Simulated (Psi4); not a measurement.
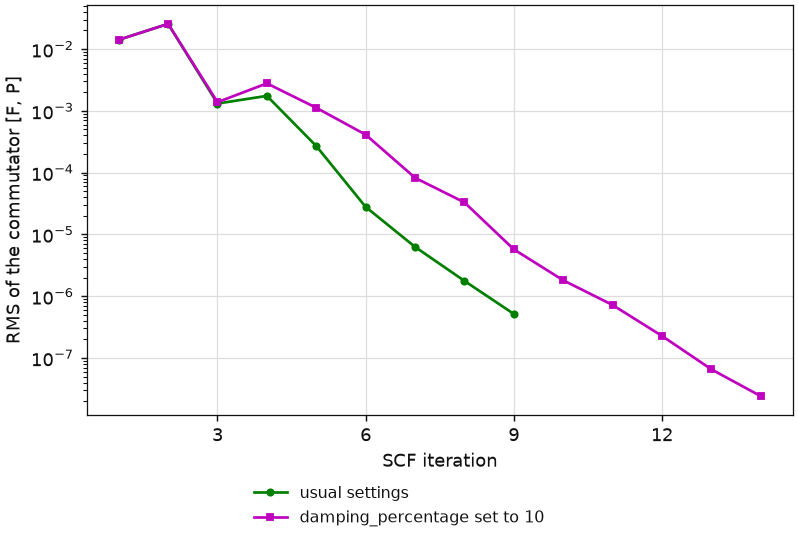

Two SCF runs that differ in one setting.
The run: CH₄N (SMILES [CH2]N), multiplicity 2, by UKS REVPBE, 6-31+G** (Psi4 1.11).

Q: How did each SCF end?

A: “usual settings” converged in 9 iterations. “damping_percentage set to 10” converged in 14 iterations. Damping keeps part of the old density at each step, which slows an SCF that didn't need it. Both end at the same energy within 1 meV.

Run times: of two timed runs behind this (inputs of 6 atoms), the shorter took 47 s of wall time and the longer 50 s, on one thread of Intel Xeon Platinum 8259CL (Skylake/Cascade Lake). The hosts were shared with other jobs.
